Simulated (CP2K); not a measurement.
# Phosphinine: C 1s absorption

Phosphinine (C₅H₅P) as a free molecule: its C 1s excitations, computed by linear-response time-dependent DFT in CP2K (PBE with 45 % exact exchange, aug-cc-pVDZ basis) at a relaxed geometry; the core level is corrected by the GW2X method. Each line is drawn as a Gaussian of 0.4 eV full width. Dashed lines mark the ionisation thresholds.

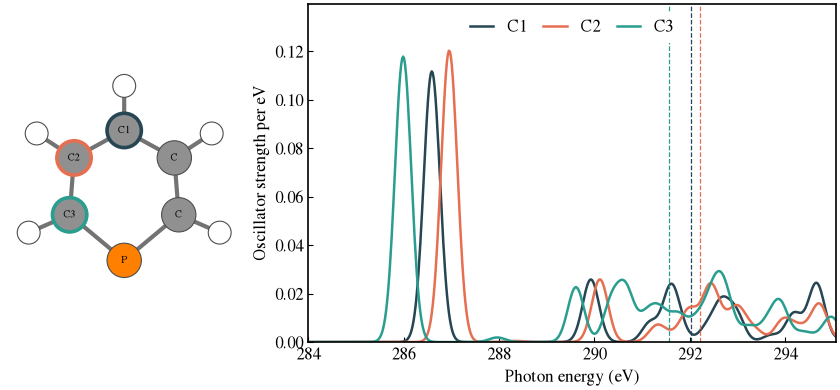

## Exercises

1. Which C atom has its first maximum at the lowest photon energy?
2. How far apart are the first maxima of C3 and C2?

## Answers

1. C3 (bonded to C, P and H), at 286.0 eV.
2. 1.0 eV.

The level of C2 is the deepest: its ionisation energy, 292.2 eV, exceeds that of C3 by 0.6 eV. C2 and C3 stand for several atoms each with the same bonds; the curves are for one atom. Against measured spectra such C 1s lines come out up to 2.5 eV too high, by how much varies from molecule to molecule. Vibrations aren't included. Lines above the threshold stand for a continuum and depend on the basis set.

Measured cost: 59 s on 2 threads of Arm Neoverse N1, shared host (CP2K, core-level spectrum, PBEh(45%), all-electron, C5H5P, 11 atoms, basis aug-cc-pVDZ).
